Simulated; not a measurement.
# Geometry relaxation of Si₃Br₂ (part 1 of 2)

Si₃Br₂ (P4/mbm, 10 atoms in the cell), computed with DFT PBE, scalar-relativistic, plane waves, PAW, no spin polarisation.

The structure was made by swapping elements on the sites of another compound; it need not be a known phase. It belongs to a series of runs on one base structure; here: Zr3Ga2 type (P4/mbm, No. 127).

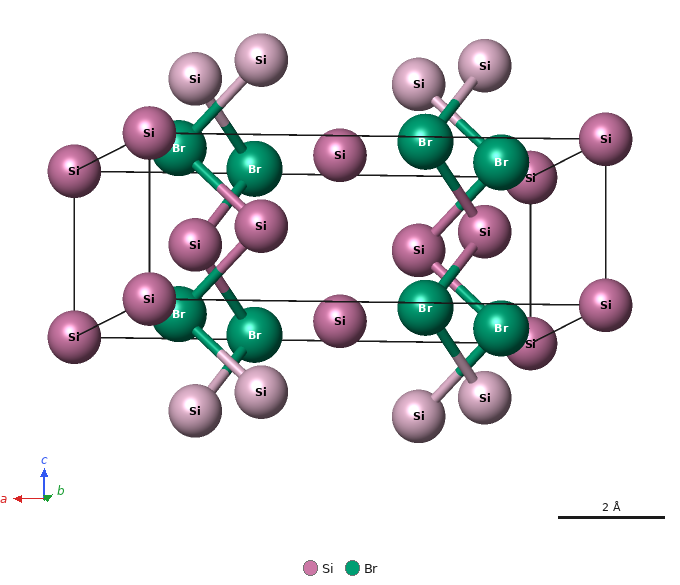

*The starting structure (ball-and-stick view of the cell of the calculation, seen at an oblique angle; neighbours outside the cell are drawn fainter).*

**Key numbers**

```tsv
quantity	value
outcome	converged
space group (tolerance 0.01 Å)	P4/mbm (127)
electrons treated	52
free energy	−14939.3479 eV
Fermi energy	5.853 eV
gap on the k-point mesh	none (metallic)
pressure	−0.02 GPa
final volume	244.67 Å³
largest force (length of the vector) at the end	0.006 eV/Å
final cell	a = 8.771 Å, b = 8.771 Å, c = 3.181 Å, α = 90.00°, β = 90.00°, γ = 90.00°
hardware	1 thread of Arm Neoverse V2, 24 GiB of memory available, shared host
wall time	1.8 min
peak memory	0.59 GiB
```

**Input file**
```yaml
crystal:
  lattice:
    - [8.7773398474, 0.0, 0.0]
    - [0.0, 8.7773398474, 0.0]
    - [0.0, 0.0, 3.1631468017]
  atoms:
    - { symbol: Si, position: [0.0, 0.0, 0.0] }
    - { symbol: Si, position: [0.5, 0.5, 0.0] }
    - { symbol: Si, position: [0.2187186766, 0.7187186766, 0.5] }
    - { symbol: Si, position: [0.2812813234, 0.2187186766, 0.5] }
    - { symbol: Si, position: [0.7812813234, 0.2812813234, 0.5] }
    - { symbol: Si, position: [0.7187186766, 0.7812813234, 0.5] }
    - { symbol: Br, position: [0.3741956956, 0.8741956956, 0.0] }
    - { symbol: Br, position: [0.1258043044, 0.3741956956, 0.0] }
    - { symbol: Br, position: [0.6258043044, 0.1258043044, 0.0] }
    - { symbol: Br, position: [0.8741956956, 0.6258043044, 0.0] }
basis:
  ecutwfc: 420
kpoints:
  mp_grid: { grid: [4, 4, 12] }
hamiltonian:
  xc: pbe
scf:
  occupations: { method: gaussian, width: 0.1 }
output:
  forces: true
  stress: true
  eigenvalues: true
relax:
  adjacent_minimum: "off"
  f_tol: 0.01
  max_steps: 80
  cell: { stress_tol: 0.05 }
```

Run as:
```bash
dft run input.yaml --threads 1 --pin off --max-ram 2560MiB --backend cpu --events-out ev --progress --plain --runs-dir out
```

**What the program printed**
```
Engine: dft, aarch64-unknown-linux-gnu
Pseudopotentials: kind: paw
Pseudopotential: Si, paw, valence charge 4, recommended cutoff 420 eV (normal), Si.paw
Pseudopotential: Br, paw, valence charge 7, recommended cutoff 420 eV (normal), Br.paw
Functional definition: PBE
  parameter kappa = 0.804
  parameter beta = 0.06672455060314922
  exchange = pbe_x(kappa = kappa, mu = beta*pi^2/3)
  correlation = pbe_c(beta = beta)
Crystal: 10 atoms, lattice volume = 243.694 Å³
Basis set: ecut = 420 eV, 4779 PW (Γ), exchange–correlation on 120×120×48 points (8 copies of the dense FFT grid, shifted against one another)
Bands: 36, of which v1, the nominal top of the filled ones, is band 26 counted from 1 (25 counted from 0)
Symmetry: 16 space group operations
Space group: P4/mbm (ITA 127), of the structure as read, at distance tolerance 6.2e-5 Å
k-points: 42 of 192
Non-local potential: Si, projectors of the file, l = 0: 2, l = 1: 2, l = 2: 2
Non-local potential: Br, projectors of the file, l = 0: 2, l = 1: 2, l = 2: 2
PAW form: soft (Blöchl's): semilocal exchange-correlation on the pseudo side does not see the compensation charge
PAW one-centre angular grid: Si, 110 points (default); XC on 64 Gauss nodes
PAW one-centre angular grid: Br, 110 points (default); XC on 64 Gauss nodes
Initial density: superposition of atomic densities (neutral atoms: chi_scale 0, normalization atom), corrected by the library's trained network
Initial wavefunctions: pseudopotential atomic-orbital guess
Functional: x = pbe(κ = 0.804, μ = 0.2195149727645171), c = pbe(β = 0.06672455060314922)
SCF iter   1: F=—  HF=-14939.366211 eV  |F-HF|=—  |Δ(HF+E_count)|=         —  Δρ=3.34e-3  dr2=1.41e-1  ethr=1.77e-3  ⟨swp⟩=7.7  Hψ=8161  notcnv=0
preconditioner: auto → Kerker (q_TF=auto, 2.109 Å⁻¹)  [metal: Δε(μ)=0.010 eV  Ē_g=6.374 eV  σ=0.100 eV  W_gap=0.06  n_scr=26 (ndim 8)  ℏωp=15.8 eV  f_vac=0.000  D(μ)=6.41/eV (n_scr^D=38)]
SCF iter   2: F=—  HF=-14939.351543 eV  |F-HF|=—  |Δ(HF+E_count)|=   1.47e-2  Δρ=1.77e-3  dr2=3.52e-2  ethr=2.71e-4  ⟨swp⟩=1.2  Hψ=1968  notcnv=0
SCF iter   3: F=—  HF=-14939.346631 eV  |F-HF|=—  |Δ(HF+E_count)|=   4.91e-3  Δρ=6.38e-4  dr2=4.06e-3  ethr=6.76e-5  ⟨swp⟩=1.9  Hψ=1674  notcnv=0
SCF iter   4: F=—  HF=-14939.346034 eV  |F-HF|=—  |Δ(HF+E_count)|=   5.97e-4  Δρ=1.92e-4  dr2=1.74e-4  ethr=7.81e-6  ⟨swp⟩=2.6  Hψ=2356  notcnv=0
SCF iter   5: F=—  HF=-14939.346076 eV  |F-HF|=—  |Δ(HF+E_count)|=   4.26e-5  Δρ=4.93e-5  dr2=1.30e-5  ethr=3.35e-7  ⟨swp⟩=2.3  Hψ=2271  notcnv=0
SCF iter   6: F=—  HF=-14939.346215 eV  |F-HF|=—  |Δ(HF+E_count)|=   1.39e-4  Δρ=1.35e-5  dr2=6.19e-7  ethr=2.50e-8  ⟨swp⟩=2.2  Hψ=2377  notcnv=0
SCF iter   7: F=-14939.346216 eV  HF=-14939.346216 eV  |F-HF|=1.77e-8  |Δ(HF+E_count)|=   7.14e-7  Δρ=3.22e-6  dr2=3.50e-8  ethr=1.92e-10  ⟨swp⟩=10.8  Hψ=8918  notcnv=0
SCF 1 converged in 7 iterations: F = -14939.346216 eV  dr2 = 3.50e-8
  greatest PAW one-centre occupation: 0.924 electrons in one spin orbital (limit 2), on the Br atom at site 9 (counted from 0), in its partial waves of l = 0
relax step   1: F+E_penalty+E_count = -14939.34621601 eV  Δ(F+E_penalty+E_count) = +0.000e0 eV  max|allowed force component| = 1.588e-2 eV/Å  Δτ_max = 0.0000 Å  P = +0.174 GPa  Ω = 243.694 Å³  (7 SCF iters, dr2 threshold 1.00e-7 eV, accepted)
Crystal: 10 atoms, lattice volume = 245.272 Å³
Basis set: ecut = 420 eV, 4819 PW (Γ), exchange–correlation on 120×120×48 points (8 copies of the dense FFT grid, shifted against one another)
Initial density: handed on by an earlier stage of this run
Initial wavefunctions: those handed on with the density
iter 1 solved again at ethr=4.36e-6 eV; its pass at ethr=3.10e-3 eV (dr2=2.27e-3 eV) is discarded
SCF iter   1: F=—  HF=-14939.346061 eV  |F-HF|=—  |Δ(HF+E_count)|=         —  Δρ=8.62e-4  dr2=2.08e-3  ethr=4.36e-6  ⟨swp⟩=3.0  Hψ=8487  notcnv=0
preconditioner: auto → Kerker (q_TF=auto, 2.107 Å⁻¹)  [metal: Δε(μ)=0.002 eV  Ē_g=6.333 eV  σ=0.100 eV  W_gap=0.01  n_scr=34 (ndim 8)  ℏωp=15.7 eV  f_vac=0.000  D(μ)=6.00/eV (n_scr^D=34)]
SCF iter   2: F=—  HF=-14939.345780 eV  |F-HF|=—  |Δ(HF+E_count)|=   2.81e-4  Δρ=5.00e-4  dr2=7.75e-4  ethr=4.00e-6  ⟨swp⟩=1.0  Hψ=1512  notcnv=0
SCF iter   3: F=—  HF=-14939.345630 eV  |F-HF|=—  |Δ(HF+E_count)|=   1.51e-4  Δρ=7.29e-5  dr2=2.76e-5  ethr=1.49e-6  ⟨swp⟩=2.5  Hψ=2391  notcnv=0
SCF iter   4: F=—  HF=-14939.345701 eV  |F-HF|=—  |Δ(HF+E_count)|=   7.17e-5  Δρ=2.92e-5  dr2=4.55e-6  ethr=5.31e-8  ⟨swp⟩=2.3  Hψ=2415  notcnv=0
SCF iter   5: F=-14939.345702 eV  HF=-14939.345702 eV  |F-HF|=5.91e-9  |Δ(HF+E_count)|=   7.38e-7  Δρ=5.85e-6  dr2=1.82e-7  ethr=7.50e-10  ⟨swp⟩=5.1  Hψ=7460  notcnv=0
SCF 2 converged in 5 iterations: F = -14939.345702 eV  dr2 = 1.82e-7
relax step   2: F+E_penalty+E_count = -14939.34570206 eV  Δ(F+E_penalty+E_count) = +5.139e-4 eV  max|allowed force component| = 3.037e-2 eV/Å  Δτ_max = 0.0227 Å  P = -0.019 GPa  Ω = 245.272 Å³  energy of the carried Pulay correction = -1.408e-4 eV  (5 SCF iters, dr2 threshold 3.90e-7 eV, rejected (line search))
Crystal: 10 atoms, lattice volume = 244.551 Å³
Basis set: ecut = 420 eV, 4795 PW (Γ), exchange–correlation on 120×120×48 points (8 copies of the dense FFT grid, shifted against one another)
iter 1 solved again at ethr=3.11e-6 eV; its pass at ethr=3.10e-3 eV (dr2=1.62e-3 eV) is discarded
SCF iter   1: F=—  HF=-14939.347706 eV  |F-HF|=—  |Δ(HF+E_count)|=         —  Δρ=6.82e-4  dr2=1.51e-3  ethr=3.11e-6  ⟨swp⟩=3.0  Hψ=8426  notcnv=0
preconditioner: auto → Kerker (q_TF=auto, 2.108 Å⁻¹)  [metal: Δε(μ)=0.006 eV  Ē_g=6.341 eV  σ=0.100 eV  W_gap=0.04  n_scr=34 (ndim 8)  ℏωp=15.8 eV  f_vac=0.000  D(μ)=6.09/eV (n_scr^D=34)]
SCF iter   2: F=—  HF=-14939.347495 eV  |F-HF|=—  |Δ(HF+E_count)|=   2.11e-4  Δρ=4.00e-4  dr2=6.08e-4  ethr=2.91e-6  ⟨swp⟩=1.0  Hψ=1512  notcnv=0
SCF iter   3: F=—  HF=-14939.347366 eV  |F-HF|=—  |Δ(HF+E_count)|=   1.29e-4  Δρ=5.91e-5  dr2=1.85e-5  ethr=1.17e-6  ⟨swp⟩=2.3  Hψ=2337  notcnv=0
SCF iter   4: F=—  HF=-14939.347511 eV  |F-HF|=—  |Δ(HF+E_count)|=   1.45e-4  Δρ=2.58e-5  dr2=4.02e-6  ethr=3.55e-8  ⟨swp⟩=2.1  Hψ=2182  notcnv=0
SCF iter   5: F=—  HF=-14939.347494 eV  |F-HF|=—  |Δ(HF+E_count)|=   1.70e-5  Δρ=5.69e-6  dr2=1.97e-7  ethr=7.74e-9  ⟨swp⟩=2.6  Hψ=2593  notcnv=0
SCF iter   6: F=—  HF=-14939.347494 eV  |F-HF|=—  |Δ(HF+E_count)|=   5.42e-8  Δρ=1.60e-6  dr2=1.12e-8  ethr=3.78e-10  ⟨swp⟩=2.0  Hψ=2353  notcnv=0
SCF iter   7: F=—  HF=-14939.347494 eV  |F-HF|=—  |Δ(HF+E_count)|=   3.95e-9  Δρ=4.61e-7  dr2=7.70e-10  ethr=2.15e-11  ⟨swp⟩=2.4  Hψ=2609  notcnv=0
SCF iter   8: F=-14939.347494 eV  HF=-14939.347494 eV  |F-HF|=3.64e-12  |Δ(HF+E_count)|=  4.13e-10  Δρ=8.64e-8  dr2=2.33e-11  ethr=1.00e-12  ⟨swp⟩=6.0  Hψ=6147  notcnv=0
SCF 3 converged in 8 iterations: F = -14939.347494 eV  dr2 = 2.33e-11
relax step   3: F+E_penalty+E_count = -14939.34749379 eV  Δ(F+E_penalty+E_count) = -1.278e-3 eV  max|allowed force component| = 9.233e-3 eV/Å  Δτ_max = 0.0046 Å  P = +0.055 GPa  Ω = 244.551 Å³  energy of the carried Pulay correction = -7.658e-5 eV  (8 SCF iters, accepted)
Crystal: 10 atoms, lattice volume = 244.674 Å³
iter 1 solved again at ethr=2.74e-7 eV; its pass at ethr=3.10e-3 eV (dr2=1.43e-4 eV) is discarded
SCF iter   1: F=—  HF=-14939.347704 eV  |F-HF|=—  |Δ(HF+E_count)|=         —  Δρ=1.63e-4  dr2=1.11e-4  ethr=2.74e-7  ⟨swp⟩=3.0  Hψ=8365  notcnv=0
preconditioner: auto → Kerker (q_TF=auto, 2.108 Å⁻¹)  [metal: Δε(μ)=0.010 eV  Ē_g=6.333 eV  σ=0.100 eV  W_gap=0.06  n_scr=34 (ndim 8)  ℏωp=15.7 eV  f_vac=0.000  D(μ)=6.03/eV (n_scr^D=34)]
SCF iter   2: F=—  HF=-14939.347688 eV  |F-HF|=—  |Δ(HF+E_count)|=   1.67e-5  Δρ=9.69e-5  dr2=4.14e-5  ethr=2.13e-7  ⟨swp⟩=1.0  Hψ=1512  notcnv=0
SCF iter   3: F=—  HF=-14939.347810 eV  |F-HF|=—  |Δ(HF+E_count)|=   1.22e-4  Δρ=1.65e-5  dr2=9.14e-7  ethr=7.97e-8  ⟨swp⟩=2.6  Hψ=2407  notcnv=0
SCF iter   4: F=—  HF=-14939.347810 eV  |F-HF|=—  |Δ(HF+E_count)|=   2.06e-7  Δρ=5.83e-6  dr2=1.64e-7  ethr=1.76e-9  ⟨swp⟩=2.3  Hψ=2583  notcnv=0
SCF iter   5: F=-14939.347810 eV  HF=-14939.347810 eV  |F-HF|=1.17e-9  |Δ(HF+E_count)|=   4.30e-8  Δρ=1.50e-6  dr2=1.49e-8  ethr=1.23e-10  ⟨swp⟩=6.5  Hψ=6081  notcnv=0
SCF 4 converged in 5 iterations: F = -14939.347810 eV  dr2 = 1.49e-8
relax step   4: F+E_penalty+E_count = -14939.34781000 eV  Δ(F+E_penalty+E_count) = -3.162e-4 eV  max|allowed force component| = 4.401e-3 eV/Å  Δτ_max = 0.0022 Å  P = -0.017 GPa  Ω = 244.674 Å³  energy of the carried Pulay correction = -8.750e-5 eV  (5 SCF iters, dr2 threshold 6.42e-8 eV, accepted)
Initial wavefunctions: pseudopotential atomic-orbital guess (no wavefunctions were taken with the density)
iter 1 solved again at ethr=8.07e-7 eV; its pass at ethr=3.10e-3 eV (dr2=4.19e-4 eV) is discarded
SCF iter   1: F=—  HF=-14939.347751 eV  |F-HF|=—  |Δ(HF+E_count)|=         —  Δρ=4.50e-6  dr2=2.21e-8  ethr=8.07e-7  ⟨swp⟩=3.6  Hψ=12018  notcnv=0
eigensolver tolerance schedule: the retry pair's looser diagonalisation over-reported the residual by 18989.03 of it (diagonalisation noise at an unbounded share of the residual, at the tolerance the schedule requests for it); recorded, not acted on — ethr = c·dr2/N_el stays at c = 1.0e-1
preconditioner: auto → Kerker (q_TF=auto, 2.108 Å⁻¹)  [metal: Δε(μ)=0.010 eV  Ē_g=6.333 eV  σ=0.100 eV  W_gap=0.05  n_scr=34 (ndim 8)  ℏωp=15.7 eV  f_vac=0.000  D(μ)=6.02/eV (n_scr^D=34)]
SCF iter   2: F=—  HF=-14939.347884 eV  |F-HF|=—  |Δ(HF+E_count)|=   1.33e-4  Δρ=2.36e-6  dr2=1.17e-8  ethr=4.25e-11  ⟨swp⟩=3.8  Hψ=4361  notcnv=0
SCF iter   3: F=—  HF=-14939.347884 eV  |F-HF|=—  |Δ(HF+E_count)|=   2.94e-8  Δρ=1.34e-6  dr2=5.78e-9  ethr=2.26e-11  ⟨swp⟩=1.0  Hψ=1512  notcnv=0
SCF iter   4: F=—  HF=-14939.347884 eV  |F-HF|=—  |Δ(HF+E_count)|=   9.51e-9  Δρ=4.73e-7  dr2=2.63e-10  ethr=1.11e-11  ⟨swp⟩=2.0  Hψ=2378  notcnv=0
SCF iter   5: F=-14939.347884 eV  HF=-14939.347884 eV  |F-HF|=3.64e-12  |Δ(HF+E_count)|=   1.08e-9  Δρ=1.35e-7  dr2=2.79e-11  ethr=1.00e-12  ⟨swp⟩=7.4  Hψ=7353  notcnv=0
SCF 5 converged in 5 iterations: F = -14939.347884 eV  dr2 = 2.79e-11
relax step   5: F+E_penalty+E_count = -14939.34788382 eV  Δ(F+E_penalty+E_count) = -7.382e-5 eV  max|allowed force component| = 4.428e-3 eV/Å  Δτ_max = 0.0000 Å  P = -0.017 GPa  Ω = 244.674 Å³  stress off target by 2.41e-2 GPa  SCF on the basis re-selected at this cell (its energy is not comparable with the rows above)  (5 SCF iters)
```

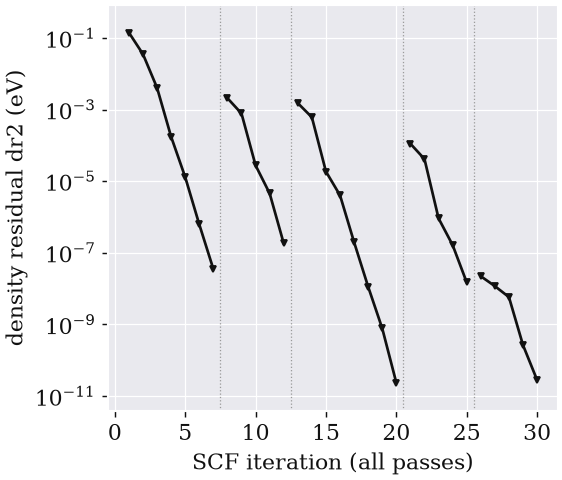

*Convergence of the self-consistent field: density residual dr2 against the SCF iteration. The dotted lines part the SCF passes of the relaxation: geometry steps, rejected trials and re-solves on a re-selected basis.*

The 5 passes take 5 to 8 iterations each, 30 in all.

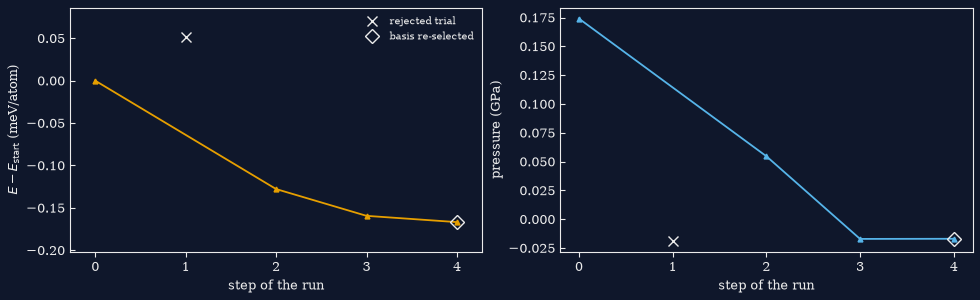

*Progress of the relaxation, step by step (the first geometry is step 0 here and step 1 in the log).*
